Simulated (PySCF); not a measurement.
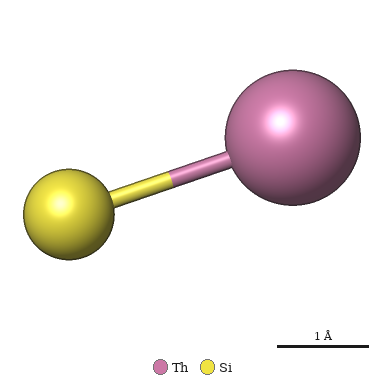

A diatomic species, drawn at its HF/ANO-RCC-VDZP (ROHF) bond length. The species is neutral and a spin triplet. Singly occupied orbitals: π↑ σ↑. Program: PySCF 2.14.0; spin-free X2C-1e, Gaussian nucleus.

Give the equilibrium distance, the harmonic wavenumber and the dissociation energy to ground-configuration atoms with CCSD(T)/ANO-RCC-VDZP (ROHF); HF/ANO-RCC-VDZP (ROHF); MN15/ANO-RCC-VDZP (UKS); MP2/ANO-RCC-VDZP (ROHF); PBE/ANO-RCC-VDZP (UKS); SCS-MP2/ANO-RCC-VDZP (ROHF); r2SCAN/ANO-RCC-VDZP (UKS); revPBE/ANO-RCC-VDZP (UKS).

The species is ThSi.

```
                      level  r_e (Å)  ω_e (cm⁻¹)  D_e (eV)
CCSD(T)/ANO-RCC-VDZP (ROHF)    2.673         338      2.86
     HF/ANO-RCC-VDZP (ROHF)    2.642         377      1.26
    MN15/ANO-RCC-VDZP (UKS)    2.621         344      3.09
    MP2/ANO-RCC-VDZP (ROHF)    2.620         361      2.84
     PBE/ANO-RCC-VDZP (UKS)    2.651         348      3.43
SCS-MP2/ANO-RCC-VDZP (ROHF)    2.630         358      2.61
  r2SCAN/ANO-RCC-VDZP (UKS)    2.655         334      3.20
  revPBE/ANO-RCC-VDZP (UKS)    2.661         342      3.25
```

The run warned: large T1 diagnostic. The determinant isn't a pure spin state (⟨S²⟩ up to 2.58).
